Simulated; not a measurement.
# MoSi₂P₄ monolayer: electron bands in an electric field

MoSi₂P₄ monolayer, a = 3.415 Å in the plane. A PBE calculation by the program (a plane-wave cutoff of 420 eV and 18 × 18 × 1 k-points). The field stands at right angles to the layer. Each panel has its zero at its own valence-band top.

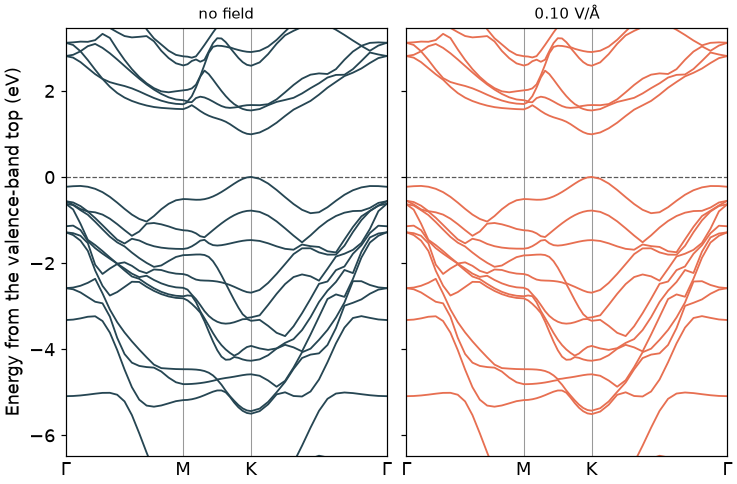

```
   field  gap on the path (eV)  smallest vertical gap (eV)  valence top  conduction bottom
no field                  0.99                        0.99            K                  K
0.10 V/Å                  0.99                        0.99            K                  K
```

The gap on this path changes by less than 0.01 eV. Gaps from PBE tend to fall short of measured ones, often by a third or more. The run leaves out spin–orbit coupling, which splits some of these bands by up to a few tenths of an eV.

Run times and hardware (PBE-D3(BJ), Si2MoP4, 7 atoms, k-mesh 18×18×1, cutoff 420 eV), all on 2 threads of Arm Neoverse V2, shared host:

| run | wall time |
| --- | --- |
| SCF, bands and DOS | 27 s |
| SCF and bands | 28 s |
